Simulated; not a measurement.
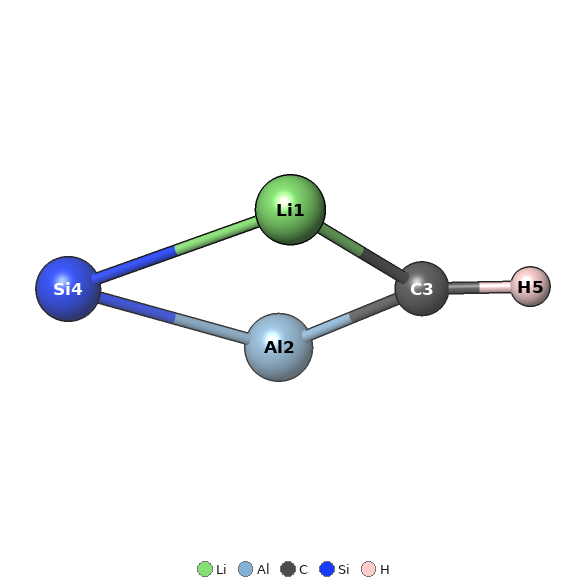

Distant atoms are faded towards the background colour. State: neutral, doublet. The computed structure is the end point of a PBE-D4/def2-SVP optimisation. No frequency run is at hand to confirm it as a minimum.

### How is the 4-membered ring Li1–C3–Al2–Si4 puckered?

It is planar. The Cremer–Pople amplitude Q is 0.01 Å.

### Give the torsion angles round the ring, beginning with the bond from its second to its third atom.

1°, 0°, 0°, 0°.

Run time: the run behind this (5 atoms in its input) took 2.2 min (wall time) on 2 threads of Arm Neoverse V1. The host was shared with other jobs. The program was a development build.
